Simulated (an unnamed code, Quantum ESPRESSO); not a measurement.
# 1T-CaBr2, 1 layer: response to a perpendicular field, part 4 of 6

Wanted: polarisability and gap of 1T-CaBr2, 1 layer against a perpendicular field.

Quantum ESPRESSO 7.5; plane-wave DFT, PBE, GBRV ultrasoft pseudopotentials; geometry and cross-check by the unnamed code with PAW datasets.

So far. Step 6 (SCF with pw.x: field 0.1 V/Å): The dipole goes from 0.0000 to 0.0369 e Å, 0.3691 e Å per V/Å. Step 7 (Potential by pp.x): The slope in the vacuum is 0.100 eV/Å for an applied 0.10 V/Å, as it should be.

## Step 8: Ground state: field 0.2 V/Å

f2.in reads:

```
&control
  prefix = 'f2'
  outdir = './out'
  pseudo_dir = './pseudo'
  calculation = 'scf'
  tprnfor = .true.
  tefield = .true.
  dipfield = .true.
/
&system
  ibrav = 0
  nat = 3
  ntyp = 2
  ecutwfc = 40
  ecutrho = 200
  occupations = 'smearing'
  smearing = 'fd'
  degauss = 0.004
  edir = 3
  emaxpos = 0.97
  eopreg = 0.04
  eamp = 0.00388938
/
&electrons
  conv_thr = 1e-09
  mixing_beta = 0.4
  electron_maxstep = 120
  mixing_mode = 'plain'
  startingpot = 'file'
/
ATOMIC_SPECIES
  Br  79.9040  br_pbe_v1.4.uspp.F.UPF
  Ca  40.0780  ca_pbe_v1.uspp.F.UPF
CELL_PARAMETERS angstrom
  4.27691347876075 0.00000000000000 -0.00000000000000
  -2.13845673938037 3.70391572239488 0.00000000000000
  -0.00000000000000 0.00000000000000 20.02392504320000
ATOMIC_POSITIONS crystal
  Br  0.666666666667 0.333333333333 0.421853319382
  Ca  0.000000000000 0.000000000000 0.500000015574
  Br  0.333333333333 0.666666666667 0.578146665044
K_POINTS automatic
  6 6 1 0 0 0
```

Started as:

```bash
$ cp -r out/f0.save out/f2.save
$ OMP_NUM_THREADS=1 mpirun -n 4 pw.x -nk 2 -in f2.in > f2.out
```

The log of the run:

```text
[banner, memory and clock lines left out]
Program PWSCF v.7.5 starts
[...]
number of electrons       =        24.00
     number of Kohn-Sham states=           16
     kinetic-energy cutoff     =      40.0000  Ry
     charge density cutoff     =     200.0000  Ry
[...]
number of k points=    20  Fermi-Dirac smearing, width (Ry)=  0.0040
[...]
Dense  grid:   102363 G-vectors     FFT dimensions: (  40,  40, 180)
[...]
The initial density is read from file :
[...]
negative rho (up, down):  4.906E-05 0.000E+00
[...]
Starting wfcs are   18 randomized atomic wfcs
[...]
negative rho (up, down):  4.867E-05 0.000E+00
[...]
estimated scf accuracy    <       0.00529732 Ry
[...]
negative rho (up, down):  4.876E-05 0.000E+00
[...]
estimated scf accuracy    <       0.00119478 Ry
[...]
negative rho (up, down):  4.879E-05 0.000E+00
[...]
estimated scf accuracy    <       0.00001958 Ry
[...]
negative rho (up, down):  4.881E-05 0.000E+00
[...]
estimated scf accuracy    <       0.00002524 Ry
[...]
negative rho (up, down):  4.888E-05 0.000E+00
[...]
estimated scf accuracy    <       0.00000258 Ry
[...]
negative rho (up, down):  4.891E-05 0.000E+00
[...]
estimated scf accuracy    <       0.00000003 Ry
[...]
negative rho (up, down):  4.892E-05 0.000E+00
[...]
estimated scf accuracy    <       0.00000005 Ry
[...]
negative rho (up, down):  4.893E-05 0.000E+00
[...]
Computed dipole along edir(3) :
        Dipole                0.1398 Ry au,          0.3552 Debye
        Dipole field          0.0008 Ry au,
        E field amplitude [Ha a.u.]:  3.8894E-03
        Potential amp.        0.2230 Ry
        Total length         36.3261 bohr
[...]
the Fermi energy is    -2.7510 ev
!    total energy              =    -169.07543735 Ry
     estimated scf accuracy    <          2.7E-10 Ry
     smearing contrib. (-TS)   =      -0.00000000 Ry
     internal energy E=F+TS    =    -169.07543735 Ry
[...]
one-electron contribution =    -521.04098196 Ry
     hartree contribution      =     261.64190465 Ry
     xc contribution           =     -64.25635437 Ry
     ewald contribution        =     154.58096677 Ry
     electric field correction =      -0.00097244 Ry
     convergence has been achieved in   8 iterations
     negative rho (up, down):  4.893E-05 0.000E+00
[...]
Total force =     0.005224     Total SCF correction =     0.000038
[...]
```

Read from the output:

* free energy: -2300.3885 eV
* Fermi energy: -2.751 eV
* dipole along the normal: 0.07395 e·Å
* valence top, on the run's zero: -4.650 eV
* conduction bottom, on the run's zero: 0.3673 eV
* gap by band count: 5.018 eV

The dipole goes from 0.0000 to 0.0740 e Å, 0.3698 e Å per V/Å.

## Step 9: Potential by pp.x

f2.pot.in reads:

```
&inputpp
  prefix = 'f2'
  outdir = './out'
  filplot = 'f2.pot.dat'
  plot_num = 11
/
```

Started as:

```bash
$ OMP_NUM_THREADS=1 mpirun -n 4 pp.x -in f2.pot.in > f2.pot.out
```

Read from the output:

```
slope of the potential above                                          : 0.2000 eV/Å
upper vacuum line continued to the top atoms, over the valence top    : 7.500 eV
slope of the potential below                                          : 0.2000 eV/Å
lower vacuum line continued to the bottom atoms, over the valence top : 7.719 eV
```

The slope in the vacuum is 0.200 eV/Å for an applied 0.20 V/Å, as it should be.

## Step 10: Bands along a path: field 0.2 V/Å

f2.bands.in reads:

```
&control
  prefix = 'f2.bands'
  outdir = './out'
  pseudo_dir = './pseudo'
  calculation = 'bands'
  tefield = .true.
  dipfield = .true.
/
&system
  ibrav = 0
  nat = 3
  ntyp = 2
  ecutwfc = 40
  ecutrho = 200
  occupations = 'smearing'
  smearing = 'fd'
  degauss = 0.004
  edir = 3
  emaxpos = 0.97
  eopreg = 0.04
  eamp = 0.00388938
  nbnd = 18
/
&electrons
  conv_thr = 1e-07
  mixing_beta = 0.4
  electron_maxstep = 120
  mixing_mode = 'local-TF'
/
ATOMIC_SPECIES
  Br  79.9040  br_pbe_v1.4.uspp.F.UPF
  Ca  40.0780  ca_pbe_v1.uspp.F.UPF
CELL_PARAMETERS angstrom
  4.27691347876075 0.00000000000000 -0.00000000000000
  -2.13845673938037 3.70391572239488 0.00000000000000
  -0.00000000000000 0.00000000000000 20.02392504320000
ATOMIC_POSITIONS crystal
  Br  0.666666666667 0.333333333333 0.421853319382
  Ca  0.000000000000 0.000000000000 0.500000015574
  Br  0.333333333333 0.666666666667 0.578146665044
K_POINTS crystal_b
4
  0.0000000000 0.0000000000 0.0000000000 14
  0.5000000000 0.0000000000 0.0000000000 14
  0.3333333333 0.3333333333 0.0000000000 14
  0.0000000000 0.0000000000 0.0000000000 1
```

Started as:

```bash
$ cp -r out/f2.save out/f2.bands.save
$ cp out/f2.xml out/f2.bands.xml
$ OMP_NUM_THREADS=1 mpirun -n 4 pw.x -nk 4 -in f2.bands.in > f2.bands.out
```

The log of the run:

```text
[banner, memory and clock lines left out]
Program PWSCF v.7.5 starts
[citation notice left out]

[...]
bravais-lattice index     =            0
     lattice parameter (alat)  =       8.0822  a.u.
     unit-cell volume          =    2140.6091 (a.u.)^3
     number of atoms/cell      =            3
     number of atomic types    =            2
     number of electrons       =        24.00
     number of Kohn-Sham states=           18
     kinetic-energy cutoff     =      40.0000  Ry
     charge density cutoff     =     200.0000  Ry
     Exchange-correlation= SLA  PW   PBE  PBE
                           (   1   4   3   4   0   0   0)

[...]
PseudoPot. # 1 for Br read from file:
     ./pseudo/br_pbe_v1.4.uspp.F.UPF
     Pseudo is Ultrasoft + core correction, Zval =  7.0
     Generated by new atomic code, or converted to UPF format
     Using radial grid of  879 points,  6 beta functions with:
                l(1) =   0
                l(2) =   0
                l(3) =   1
                l(4) =   1
                l(5) =   2
                l(6) =   2
     Q(r) pseudized with  8 coefficients,  rinner =    1.100   1.100   1.100
                                                       1.100   1.100

     PseudoPot. # 2 for Ca read from file:
     ./pseudo/ca_pbe_v1.uspp.F.UPF
     Pseudo is Ultrasoft + core correction, Zval = 10.0
     Generated by new atomic code, or converted to UPF format
     Using radial grid of  845 points,  6 beta functions with:
                l(1) =   0
                l(2) =   0
                l(3) =   1
                l(4) =   1
                l(5) =   2
                l(6) =   2
     Q(r) pseudized with  8 coefficients,  rinner =    1.500   1.500   1.500
                                                       1.500   1.500

     atomic species   valence    mass     pseudopotential
     Br                7.00    79.90400     Br( 1.00)
     Ca               10.00    40.07800     Ca( 1.00)

     No symmetry found

[...]
number of k points=    43  Fermi-Dirac smearing, width (Ry)=  0.0040
[...]
Dense  grid:   102363 G-vectors     FFT dimensions: (  40,  40, 180)

     Smooth grid:    73113 G-vectors     FFT dimensions: (  36,  36, 160)

     The potential is recalculated from file :
     ./out/f2.bands.save/charge-density

     negative rho (up, down):  4.893E-05 0.000E+00

     Adding external electric field

     Computed dipole along edir(3) :
        Dipole                0.1398 Ry au,          0.3552 Debye
        Dipole field          0.0008 Ry au,

        E field amplitude [Ha a.u.]:  3.8894E-03
        Potential amp.        0.2230 Ry
        Total length         36.3261 bohr

     Starting wfcs are   18 randomized atomic wfcs

     Band Structure Calculation
     Davidson diagonalization with overlap

     ethr =  4.17E-10,  avg # of iterations = 44.5

     End of band structure calculation

          k = 0.0000 0.0000 0.0000 (  9107 PWs)   bands (ev):

   -43.4201 -24.4604 -24.3981 -24.3981 -17.4146 -17.0624  -6.2813  -5.3618
    -5.3618  -4.7717  -4.6505  -4.6505   0.6039   1.0726   1.0726   1.4717
     1.8446   2.1004

          k = 0.0357 0.0206 0.0000 (  9117 PWs)   bands (ev):

   -43.4200 -24.4601 -24.3991 -24.3983 -17.4113 -17.0624  -6.2760  -5.3832
    -5.3616  -4.7596  -4.6758  -4.6571   0.6394   1.0612   1.0859   1.4740
     1.8279   2.0916

[...]
```

Band numbers count within the set of bands kept for display. Electronic bands along the path, in eV, zero at the highest filled level of the SCF mesh; v1 is the highest filled band, c1 the lowest empty one:

```csv
point,v4,v3,v2,v1,c1,c2,c3,c4
Γ,-0.71,-0.12,0.00,0.00,5.25,5.72,5.72,6.12
M,-0.66,-0.52,-0.51,-0.42,5.02,6.57,6.73,7.24
K,-1.31,-0.72,-0.52,-0.41,6.00,6.17,6.18,7.18
Γ,-0.71,-0.12,0.00,0.00,5.25,5.72,5.72,6.12
```

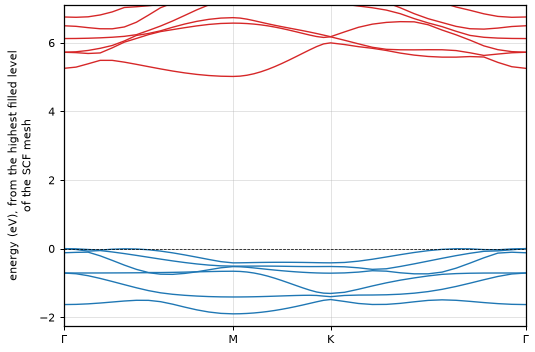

Electronic bands along the path; lines of filled and empty bands in two colours.

Upper empty bands that drop with the field can be states of the vacuum, held by the sawtooth; they depend on the cell's width.

Along this path the valence top lies at Γ and the conduction bottom at M.

## Step 11: Self-consistent run: field 0.3 V/Å

f3.in is the input of step 8 with these lines changed:

```diff
@@ -1,3 +1,3 @@
 &control
-  prefix = 'f2'
+  prefix = 'f3'
   outdir = './out'
@@ -21,3 +21,3 @@
   eopreg = 0.04
-  eamp = 0.00388938
+  eamp = 0.00583407
 /
```

Started as:

```bash
$ cp -r out/f0.save out/f3.save
$ OMP_NUM_THREADS=1 mpirun -n 4 pw.x -nk 2 -in f3.in > f3.out
```

The log of the run:

```text
[banner, memory and clock lines left out]
Program PWSCF v.7.5 starts
[...]
number of electrons       =        24.00
     number of Kohn-Sham states=           16
     kinetic-energy cutoff     =      40.0000  Ry
     charge density cutoff     =     200.0000  Ry
[...]
number of k points=    20  Fermi-Dirac smearing, width (Ry)=  0.0040
[...]
Dense  grid:   102363 G-vectors     FFT dimensions: (  40,  40, 180)
[...]
The initial density is read from file :
[...]
negative rho (up, down):  4.906E-05 0.000E+00
[...]
Starting wfcs are   18 randomized atomic wfcs
[...]
negative rho (up, down):  4.838E-05 0.000E+00
[...]
estimated scf accuracy    <       0.01197058 Ry
[...]
negative rho (up, down):  4.839E-05 0.000E+00
[...]
estimated scf accuracy    <       0.00270675 Ry
[...]
negative rho (up, down):  4.862E-05 0.000E+00
[...]
estimated scf accuracy    <       0.00004556 Ry
[...]
negative rho (up, down):  4.861E-05 0.000E+00
[...]
estimated scf accuracy    <       0.00005856 Ry
[...]
negative rho (up, down):  4.870E-05 0.000E+00
[...]
estimated scf accuracy    <       0.00000713 Ry
[...]
negative rho (up, down):  4.875E-05 0.000E+00
[...]
estimated scf accuracy    <       0.00000005 Ry
[...]
negative rho (up, down):  4.876E-05 0.000E+00
[...]
estimated scf accuracy    <       0.00000017 Ry
[...]
negative rho (up, down):  4.876E-05 0.000E+00
[...]
Computed dipole along edir(3) :
        Dipole                0.2097 Ry au,          0.5329 Debye
        Dipole field          0.0012 Ry au,
        E field amplitude [Ha a.u.]:  5.8341E-03
        Potential amp.        0.3344 Ry
        Total length         36.3261 bohr
[...]
the Fermi energy is    -2.7625 ev
!    total energy              =    -169.07611680 Ry
     estimated scf accuracy    <          6.8E-10 Ry
     smearing contrib. (-TS)   =      -0.00000000 Ry
     internal energy E=F+TS    =    -169.07611680 Ry
[...]
one-electron contribution =    -521.03784589 Ry
     hartree contribution      =     261.63909284 Ry
     xc contribution           =     -64.25614226 Ry
     ewald contribution        =     154.58096677 Ry
     electric field correction =      -0.00218825 Ry
     convergence has been achieved in   8 iterations
     negative rho (up, down):  4.876E-05 0.000E+00
[...]
Total force =     0.007831     Total SCF correction =     0.000059
[...]
```

Numbers from this step:

* free energy: -2300.3978 eV
* Fermi energy: -2.763 eV
* dipole along the normal: 0.1109 e·Å
* valence top, on the run's zero: -4.628 eV
* conduction bottom, on the run's zero: 0.3806 eV
* gap by band count: 5.008 eV

The dipole goes from 0.0000 to 0.1109 e Å, 0.3698 e Å per V/Å.

## Step 12: Potential by pp.x

f3.pot.in reads:

```
&inputpp
  prefix = 'f3'
  outdir = './out'
  filplot = 'f3.pot.dat'
  plot_num = 11
/
```

Started as:

```bash
$ OMP_NUM_THREADS=1 mpirun -n 4 pp.x -in f3.pot.in > f3.pot.out
```

This step gave:

```
slope of the potential above                                          : 0.3000 eV/Å
upper vacuum line continued to the top atoms, over the valence top    : 7.439 eV
slope of the potential below                                          : 0.3000 eV/Å
lower vacuum line continued to the bottom atoms, over the valence top : 7.768 eV
```

The slope in the vacuum is 0.300 eV/Å for an applied 0.30 V/Å, as it should be.

Each curve counts from the valence top of its own run.

The potential energy (potential at 0 V/Å) oscillates, so the rows of the table below give means over windows of 2 Å about each position, cut where the curve ends. Its maxima inside the range that stand out by 2 % of the span (Å: eV): 8.5: 8.73, 11.6: 8.73. Its minima: 7.9: 2.75, 10.0: -6.09, 12.1: 2.75.

The runs together. Potential energy against z; means over each step:

```csv
z (Å),potential at 0 V/Å (eV),potential at 0.1 V/Å (eV),potential at 0.2 V/Å (eV),potential at 0.3 V/Å (eV)
0,7.61,6.91,6.21,5.51
2,7.61,7.02,6.43,5.83
4,7.61,7.22,6.83,6.43
6,7.56,7.36,7.17,6.97
8,5.41,5.35,5.29,5.23
10,-2.51,-2.51,-2.52,-2.52
12,5.32,5.37,5.42,5.46
14,7.55,7.74,7.93,8.11
16,7.61,8.00,8.38,8.77
18,7.61,8.20,8.78,9.37
```

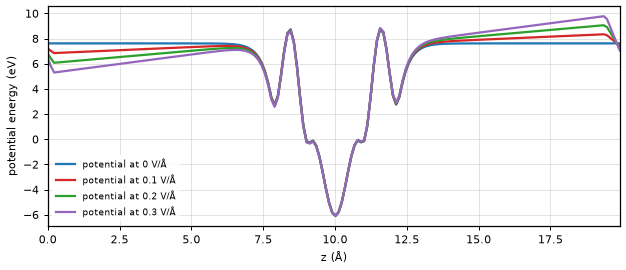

Potential energy, plotted against z.

## Step 13: Band structure: field 0.3 V/Å

f3.bands.in is the input of step 10 with these lines changed:

```diff
@@ -1,3 +1,3 @@
 &control
-  prefix = 'f2.bands'
+  prefix = 'f3.bands'
   outdir = './out'
@@ -20,3 +20,3 @@
   eopreg = 0.04
-  eamp = 0.00388938
+  eamp = 0.00583407
   nbnd = 18
```

Started as:

```bash
$ cp -r out/f3.save out/f3.bands.save
$ cp out/f3.xml out/f3.bands.xml
$ OMP_NUM_THREADS=1 mpirun -n 4 pw.x -nk 4 -in f3.bands.in > f3.bands.out
```

The log of the run:

```text
[banner, memory and clock lines left out]
Program PWSCF v.7.5 starts
[citation notice left out]

[...]
bravais-lattice index     =            0
     lattice parameter (alat)  =       8.0822  a.u.
     unit-cell volume          =    2140.6091 (a.u.)^3
     number of atoms/cell      =            3
     number of atomic types    =            2
     number of electrons       =        24.00
     number of Kohn-Sham states=           18
     kinetic-energy cutoff     =      40.0000  Ry
     charge density cutoff     =     200.0000  Ry
     Exchange-correlation= SLA  PW   PBE  PBE
                           (   1   4   3   4   0   0   0)

[...]
PseudoPot. # 1 for Br read from file:
     ./pseudo/br_pbe_v1.4.uspp.F.UPF
     Pseudo is Ultrasoft + core correction, Zval =  7.0
     Generated by new atomic code, or converted to UPF format
     Using radial grid of  879 points,  6 beta functions with:
                l(1) =   0
                l(2) =   0
                l(3) =   1
                l(4) =   1
                l(5) =   2
                l(6) =   2
     Q(r) pseudized with  8 coefficients,  rinner =    1.100   1.100   1.100
                                                       1.100   1.100

     PseudoPot. # 2 for Ca read from file:
     ./pseudo/ca_pbe_v1.uspp.F.UPF
     Pseudo is Ultrasoft + core correction, Zval = 10.0
     Generated by new atomic code, or converted to UPF format
     Using radial grid of  845 points,  6 beta functions with:
                l(1) =   0
                l(2) =   0
                l(3) =   1
                l(4) =   1
                l(5) =   2
                l(6) =   2
     Q(r) pseudized with  8 coefficients,  rinner =    1.500   1.500   1.500
                                                       1.500   1.500

     atomic species   valence    mass     pseudopotential
     Br                7.00    79.90400     Br( 1.00)
     Ca               10.00    40.07800     Ca( 1.00)

     No symmetry found

[...]
number of k points=    43  Fermi-Dirac smearing, width (Ry)=  0.0040
[...]
Dense  grid:   102363 G-vectors     FFT dimensions: (  40,  40, 180)

     Smooth grid:    73113 G-vectors     FFT dimensions: (  36,  36, 160)

     The potential is recalculated from file :
     ./out/f3.bands.save/charge-density

     negative rho (up, down):  4.876E-05 0.000E+00

     Adding external electric field

     Computed dipole along edir(3) :
        Dipole                0.2097 Ry au,          0.5329 Debye
        Dipole field          0.0012 Ry au,

        E field amplitude [Ha a.u.]:  5.8341E-03
        Potential amp.        0.3344 Ry
        Total length         36.3261 bohr

     Starting wfcs are   18 randomized atomic wfcs

     Band Structure Calculation
     Davidson diagonalization with overlap

     ethr =  4.17E-10,  avg # of iterations = 43.9

     End of band structure calculation

          k = 0.0000 0.0000 0.0000 (  9107 PWs)   bands (ev):

   -43.4056 -24.4460 -24.3837 -24.3837 -17.4195 -17.0301  -6.2731  -5.3569
    -5.3569  -4.7532  -4.6278  -4.6278   0.5908   1.0866   1.0866   1.3595
     1.6692   1.9726

          k = 0.0357 0.0206 0.0000 (  9117 PWs)   bands (ev):

   -43.4056 -24.4457 -24.3847 -24.3838 -17.4164 -17.0300  -6.2678  -5.3783
    -5.3569  -4.7416  -4.6527  -4.6344   0.6254   1.0751   1.0999   1.3672
     1.6758   1.9396

[...]
```

Read from the output:

- conduction bottom, on the run's zero: 0.3804 eV

Band numbers count within the set of bands kept for display. The electronic bands at the labelled points (eV, zero at the highest filled level of the SCF mesh; v1 is the highest filled band, c1 the lowest empty one):

```csv
point,v4,v3,v2,v1,c1,c2,c3,c4
Γ,-0.73,-0.13,0.00,0.00,5.22,5.71,5.71,5.99
M,-0.70,-0.56,-0.48,-0.39,5.01,6.56,6.72,7.20
K,-1.30,-0.72,-0.55,-0.39,5.99,6.16,6.17,7.16
Γ,-0.73,-0.13,0.00,0.00,5.22,5.71,5.71,5.99
```

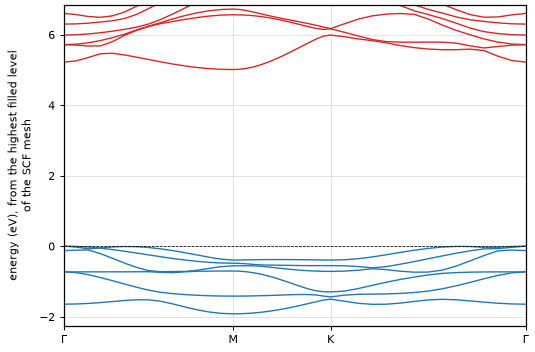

Electronic bands along the path; lines of filled and empty bands in two colours.

Upper empty bands that drop with the field can be states of the vacuum, held by the sawtooth; they depend on the cell's width.

Along this path the valence top lies at Γ and the conduction bottom at M.

(Continued in part 5 of 6.)

[Logs are printed without paths, hosts, clocks, repeated set-up lines and the standing remarks that a program may print on its own settings, such as how far it seeks lower states.]

[Hosts, paths, dates, database ids (printed as entryN), source tags and the programs' standing remarks are cut or masked in the printed files.]

[Maps of the electrostatic potential energy from the unnamed code leave out the sawtooth potential of an applied field or a dipole correction, so their vacuum need not be flat; planar profiles and work functions include it.]
